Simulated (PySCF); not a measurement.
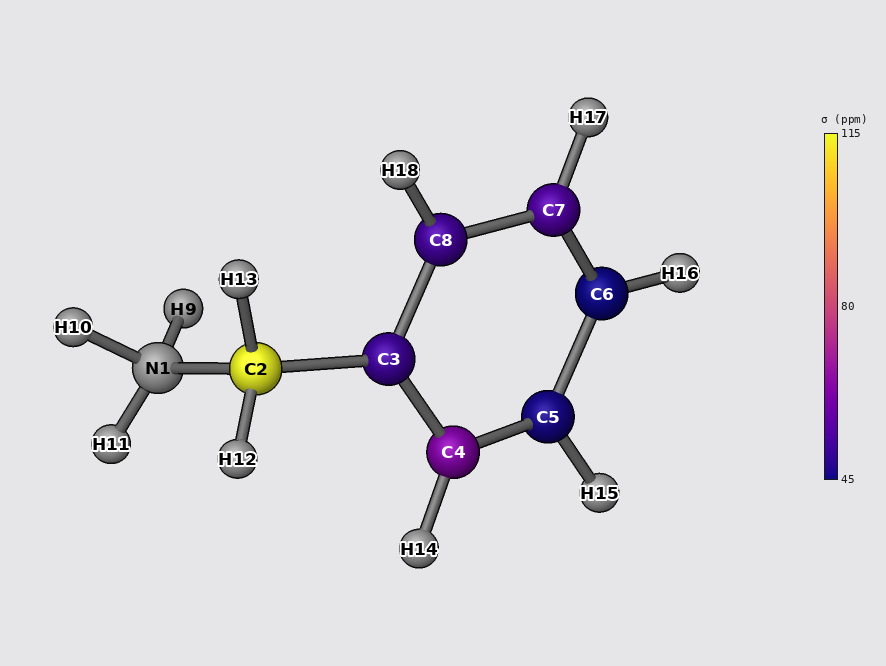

Atoms are coloured by their isotropic NMR shieldings (C only, the others grey). State: charge +1, singlet. Geometry: a frame of a GFN2-xTB molecular-dynamics simulation, not a minimum. Level of theory: GIAO PBE0/pcSseg-1 NMR shielding, non-relativistic, gas phase (PySCF 2.14.0).

**Which C atom is the most shielded (lowest chemical shift)?**

C2 (114.5 ppm).

**Which C atom is the least shielded (highest chemical shift)?**

C6 (45.0 ppm).

**How wide is the range of C shifts?**

69.5 ppm.

Give the isotropic NMR shieldings of the C atoms atom by atom.

| atom | σ (ppm) |
| --- | --- |
| C2 | 114.5 |
| C3 | 51.8 |
| C4 | 63.6 |
| C5 | 46.0 |
| C6 | 45.0 |
| C7 | 54.8 |
| C8 | 52.4 |

Run time: the PBE0/pcSseg-1 NMR shielding run behind this (18 atoms in its input) took 39 s of wall time on one thread of Intel Xeon Platinum 8259CL, with a peak memory of 0.83 GiB. The host was shared with other jobs, which can slow a run.
